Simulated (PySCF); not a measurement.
**C4H9ClO3Si2: density, localisation and related maps**

```yaml
atoms:
  - { symbol: C, position_ang: [3.1239, 0.9873, 0.3964] }
  - { symbol: C, position_ang: [1.9057, 0.1286, 0.2367] }
  - { symbol: O, position_ang: [1.7711, -0.9553, 0.7770] }
  - { symbol: O, position_ang: [0.9866, 0.6578, -0.5285] }
  - { symbol: C, position_ang: [-0.2073, -0.1308, -0.6864] }
  - { symbol: C, position_ang: [-1.4282, 0.7526, -0.8963] }
  - { symbol: Si, position_ang: [-2.9227, -0.3629, -0.4574] }
  - { symbol: O, position_ang: [-2.1587, -1.4480, 0.4848] }
  - { symbol: Si, position_ang: [-0.5333, -1.3226, 0.7958] }
  - { symbol: Cl, position_ang: [-0.4604, -0.4225, 2.5832] }
  - { symbol: H, position_ang: [4.0149, 0.3659, 0.4026] }
  - { symbol: H, position_ang: [3.0556, 1.4924, 1.3587] }
  - { symbol: H, position_ang: [3.1705, 1.7280, -0.3957] }
  - { symbol: H, position_ang: [-0.0469, -0.7451, -1.5809] }
  - { symbol: H, position_ang: [-1.3723, 1.5893, -0.1979] }
  - { symbol: H, position_ang: [-1.4452, 1.1737, -1.9002] }
  - { symbol: H, position_ang: [-3.9161, 0.3250, 0.3546] }
  - { symbol: H, position_ang: [-3.4349, -1.1016, -1.6054] }
  - { symbol: H, position_ang: [-0.1120, -2.7025, 0.7249] }
```

Geometry: GFN2-xTB.

Theory: KT2/6-31G*, SCF density, gas phase, non-relativistic (PySCF).

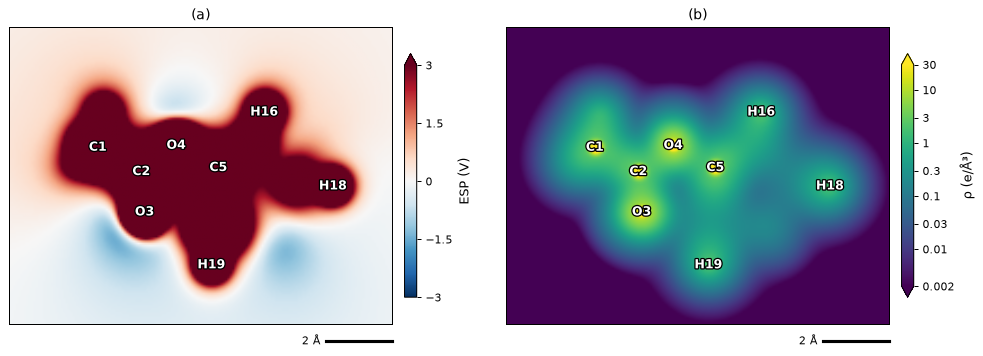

Figure 1. (a) molecular electrostatic potential; (b) electron density on the plane of atoms C2, O4 and C5.

What do the fields say about this system?

Answer.
- The plane passes through C, O and H nuclei.
- C–O (1.22 Å): ρ at the midpoint is about 3.2 e/Å³.
- C–C (1.50 Å): ρ is about 1.8 e/Å³ halfway.
- C–O (1.31 Å): ρ at the midpoint is about 2.6 e/Å³.
- In this plane, outside the dense part of the molecule, the potential is most negative (−1.5 V) near O3.

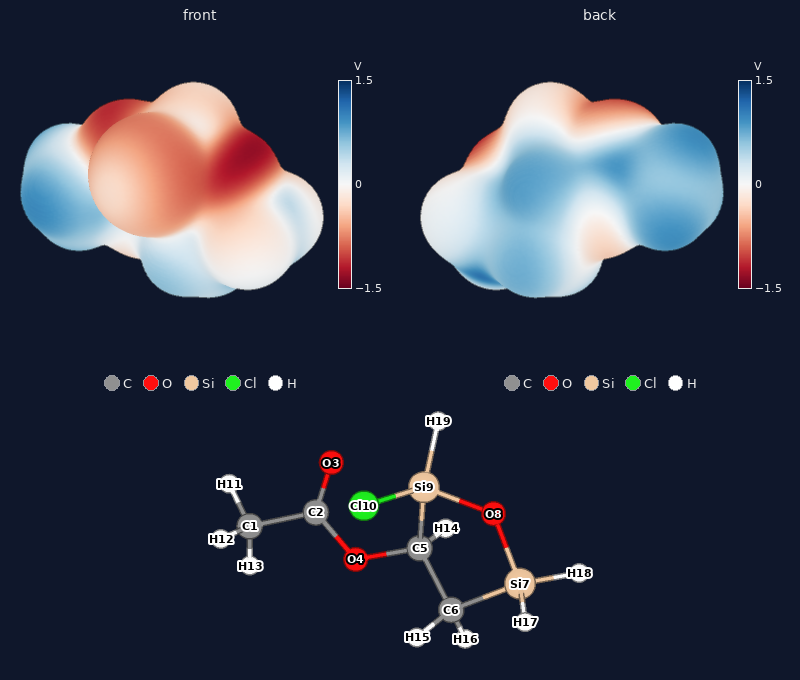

Figure 2. The molecular electrostatic potential painted on the density surface at 0.001 e/bohr³, seen from the front and from behind; the colour scale runs from red (negative) to blue (positive). The bare structure is drawn below in the same view.

Where is the surface potential most negative and most positive?

Answer. The most negative region (about −1.3 V, or −30 kcal/mol for a unit charge) lies over O8, the most positive (about +0.9 V, or +21 kcal/mol for a unit charge) over Si7, H11, H12 and H13. O8 is a likely acceptor of a hydrogen bond.

What dipole moment does the calculation give?

Answer. Its dipole moment is 4.07 D.

The KT2/6-31G* NMR shielding run behind this (19 atoms in its input) needed 71 s on one thread of Arm Neoverse V1, with a peak memory of 0.7 GiB. The host was shared with other jobs.
